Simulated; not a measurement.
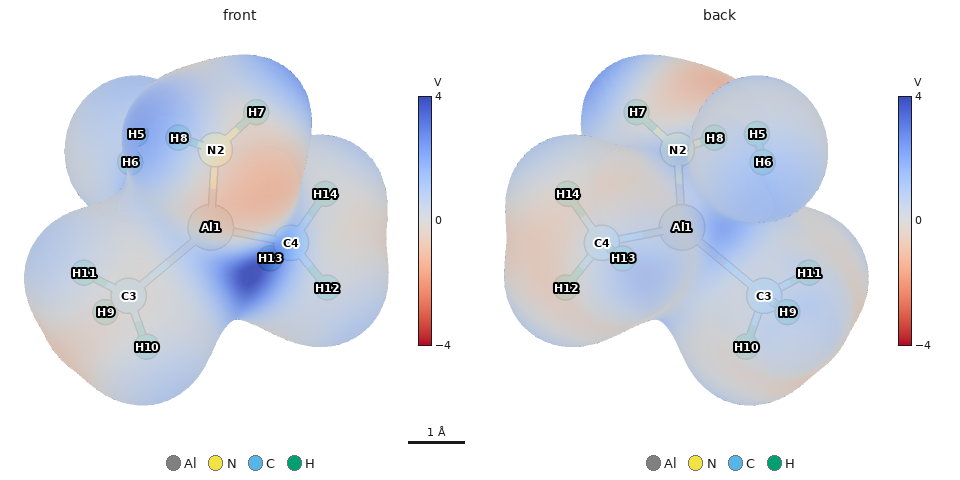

Figure 1: C$_{2}$H$_{8}$AlN···H$_{2}$. The electrostatic potential painted on the density surface at 0.004 e/bohr³, seen from the front and from behind; the colour scale runs from red (negative) to blue (positive).

The reactant side of a reaction path; geometry: PBE0-D4/def2-TZVP.

Level of theory: RKS PBE0-D4/def2-TZVPP.

```xyz
14

Al    0.2813    0.0732   -0.2573
N     1.9229   -0.1935    0.3670
C    -0.6168   -1.4086   -1.1605
C    -0.4918    1.8601   -0.0927
H    -0.4464   -0.7074    2.2188
H    -1.1786   -0.6328    2.0783
H     2.4919    0.5066    0.8145
H     2.4320   -1.0601    0.3025
H    -1.6609   -1.4987   -0.8444
H    -0.6324   -1.2565   -2.2453
H    -0.1299   -2.3700   -0.9751
H    -0.4903    2.3796   -1.0572
H    -1.5351    1.8183    0.2360
H     0.0541    2.4898    0.6154
```

Describe the electrostatic potential map.

The most negative region (about −1.2 V, or −28 kcal/mol for a unit charge) lies over N2, the most positive (about +3.6 V, or +83 kcal/mol for a unit charge) over Al1. N2 is a likely acceptor of a hydrogen bond.

A run of the PBE0-D4/def2-TZVPP calculation behind this (14 atoms in its input) took 2.2 s (wall time) on 4 threads of Arm Neoverse V2. The command was `dft run in.yaml --threads 4 --pin off --events-out ev --progress --plain --max-ram 9574MiB`. The host was shared, and the program was a development build.
